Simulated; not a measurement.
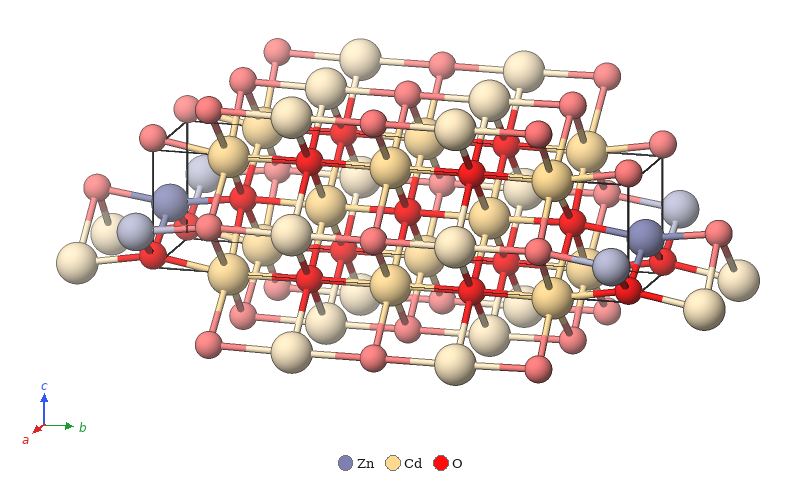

Crystal structure, ball-and-stick style, seen slightly off an axis. The wireframe shows the conventional unit cell. Atoms of adjacent cells appear where they bond to atoms in the box, in fainter colours.

ZnCd5O6, space group Pmm2 (No. 25), a = 3.380 Å, b = 13.856 Å, c = 3.388 Å, α = 90.00°, β = 90.00°, γ = 90.00°. The cell started as a structure type filled with these elements by a generator (whether the compound takes this form wasn't checked). Earlier steps of the study, as a rule a relaxation of our own, may have changed the cell and positions, so they can lie some per cent off the listed ones. The program was used for an electronic-structure calculation on it.

This one geometry was computed with an electronic-structure code (DFT, plane waves, PAW) at three levels of theory: PBE, r2SCAN and LDA.

Which level gives the highest pressure at this volume, and what does that say about its equilibrium volume?

Answer. Highest: PBE (0.0 GPa), which points to the largest equilibrium volume. Lowest, with the smallest volume: LDA (-11.4 GPa). Levels within 0.5 GPa of each other can't be told apart.

How does the band gap change with the level of theory?

Answer. All levels give a metal, though semilocal functionals underestimate gaps and can close a small one.

Collect the results in a table.

Answer.
| level | cutoff (eV) | k-mesh of the run's cell | gap (eV) | pressure (GPa) |
| --- | --- | --- | --- | --- |
| PBE | 420 | 12×4×12 | metal | 0.0 |
| r2SCAN | 500 | 12×4×12 | metal | -5.4 |
| LDA | 420 | 12×4×12 | metal | -11.4 |

Gaps are taken on the k-mesh, the band path or extra points of each run.

Wall times with 12 atoms in the input: PBE single point, 2 min; LDA single point, 2.4 min; r2SCAN single point, 3.1 min. They ran on 4 threads of Intel Xeon 6975P-C (Granite Rapids). Launch command: `dft run input.yaml --threads 4 --pin off --max-ram 8192MiB --backend cpu --events-out ev --progress --plain --runs-dir out`. This isn't a like-for-like benchmark. The hosts were shared with other jobs. The program was a development build.
